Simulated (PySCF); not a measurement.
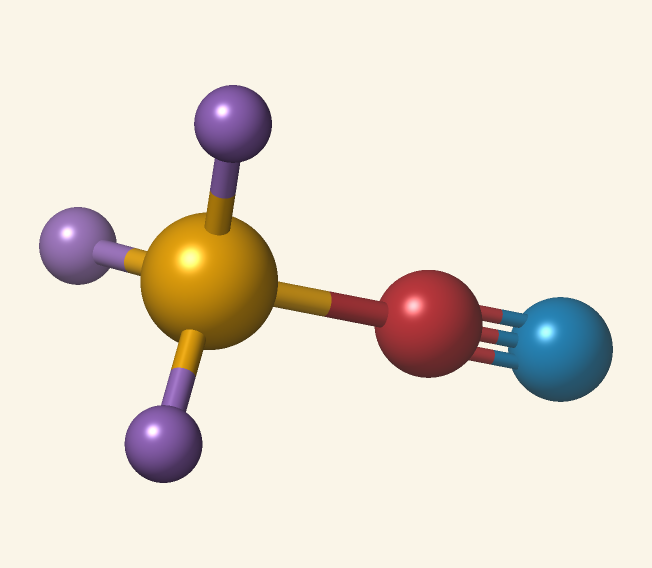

The picture shows a molecular structure as a ball-and-stick model. Colours: nitrogen blue, carbon red, germanium orange, hydrogen purple.

Computed geometry: PBE0-D3(BJ)/def2-SVP optimisation. No frequency run is at hand to confirm it as a minimum.

Question: Count the atoms of each element.

Answer: CH₃GeN, 6 atoms: 1 carbon, 3 hydrogen, 1 germanium and 1 nitrogen.

Question: How many bonds of each kind are drawn?

Answer: 3 Ge–H, 1 C–N, 1 C–Ge.

Question: What is its SMILES?

Answer: N#[C][GeH3]

Time and hardware: the PBE0-D3(BJ)/def2-SVP geometry optimisation behind this (6 atoms in its input) took 5.4 s of wall time on one thread (processor not recorded).
